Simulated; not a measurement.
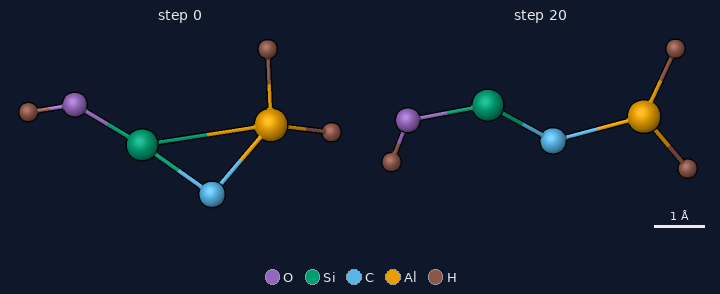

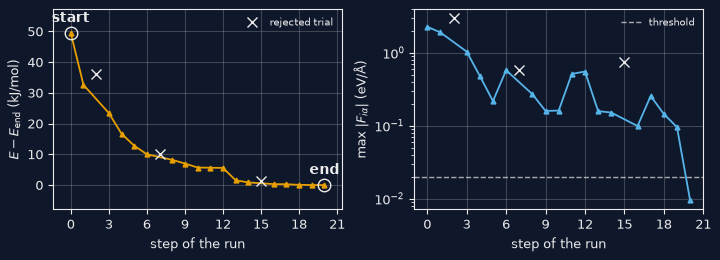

First and last geometry of a relaxation of CH₃AlOSi, with the history of the run. Style: ball-and-stick. Shown at a tilt.

The run prepares the start of a later molecular dynamics calculation, from a guessed geometry.

The calculation used an electronic-structure code, RKS PBE0-D4/cc-pVDZ. (no spin polarisation; force threshold 0.02 eV/Å; at most 40 steps)

> What do the curves and the structures tell?

It converged. The atom that moves furthest after the best rigid fit is the C atom (1.23 Å). Largest moves by element: C 1.23 Å, H 1.01 Å, Si 0.86 Å, O 0.66 Å, Al 0.32 Å. Near-neighbour distances that change, for instance: Al–Si 2.755 → 3.326 Å, O–Si 1.598 → 1.669 Å, Al–C 1.961 → 1.916 Å, C–Si 1.727 → 1.681 Å. Among the angles between lasting bonds that change: Si–C–Al 96.5° → 135.1°, O–Si–C 173.5° → 139.8°, Si–O–H 136.4° → 114.4°. Among other motions, groups turn about Al–C by about 30°. The energy falls by 49.5 kJ/mol in 17 accepted moves (20 points after the start). Largest force component: 2.3 eV/Å at the start, 0.0095 eV/Å at the end. The line search rejected the trial steps at points 2, 7, 15 of the run, counted from 0.

```json
{"step": "0", "E − E(0), kJ/mol": "0.00", "largest force component, eV/Å": "2.2789", "note": ""}
{"step": "1", "E − E(0), kJ/mol": "-16.84", "largest force component, eV/Å": "1.9036", "note": ""}
{"step": "2", "E − E(0), kJ/mol": "-13.28", "largest force component, eV/Å": "3.0150", "note": "rejected"}
{"step": "3", "E − E(0), kJ/mol": "-26.02", "largest force component, eV/Å": "1.0392", "note": ""}
{"step": "4", "E − E(0), kJ/mol": "-32.73", "largest force component, eV/Å": "0.4820", "note": ""}
{"step": "5", "E − E(0), kJ/mol": "-36.65", "largest force component, eV/Å": "0.2178", "note": ""}
{"step": "6", "E − E(0), kJ/mol": "-39.43", "largest force component, eV/Å": "0.5772", "note": ""}
{"step": "7", "E − E(0), kJ/mol": "-39.27", "largest force component, eV/Å": "0.5899", "note": "rejected"}
{"step": "8", "E − E(0), kJ/mol": "-41.24", "largest force component, eV/Å": "0.2708", "note": ""}
{"step": "9", "E − E(0), kJ/mol": "-42.44", "largest force component, eV/Å": "0.1597", "note": ""}
{"step": "10", "E − E(0), kJ/mol": "-43.73", "largest force component, eV/Å": "0.1613", "note": ""}
{"step": "11", "E − E(0), kJ/mol": "-43.82", "largest force component, eV/Å": "0.5137", "note": ""}
{"step": "12", "E − E(0), kJ/mol": "-43.86", "largest force component, eV/Å": "0.5541", "note": ""}
{"step": "13", "E − E(0), kJ/mol": "-47.88", "largest force component, eV/Å": "0.1588", "note": ""}
{"step": "14", "E − E(0), kJ/mol": "-48.58", "largest force component, eV/Å": "0.1517", "note": ""}
{"step": "15", "E − E(0), kJ/mol": "-48.05", "largest force component, eV/Å": "0.7542", "note": "rejected"}
{"step": "16", "E − E(0), kJ/mol": "-49.14", "largest force component, eV/Å": "0.0992", "note": ""}
{"step": "17", "E − E(0), kJ/mol": "-49.17", "largest force component, eV/Å": "0.2559", "note": ""}
{"step": "18", "E − E(0), kJ/mol": "-49.38", "largest force component, eV/Å": "0.1451", "note": ""}
{"step": "19", "E − E(0), kJ/mol": "-49.42", "largest force component, eV/Å": "0.0956", "note": ""}
{"step": "20", "E − E(0), kJ/mol": "-49.47", "largest force component, eV/Å": "0.0095", "note": ""}
```

The PBE0-D4/cc-pVDZ relaxation behind this (7 atoms in its input) needed 70 s (wall time) on one thread of Intel Xeon Platinum 8259CL (Skylake/Cascade Lake), with a peak memory of 0.15 GiB. Launch command: `dft run input.yaml --threads 1 --pin off --max-ram 2048MiB --backend cpu --events-out ev --progress --plain --runs-dir out`. The host was shared, so the time is rough. The program was a development build.
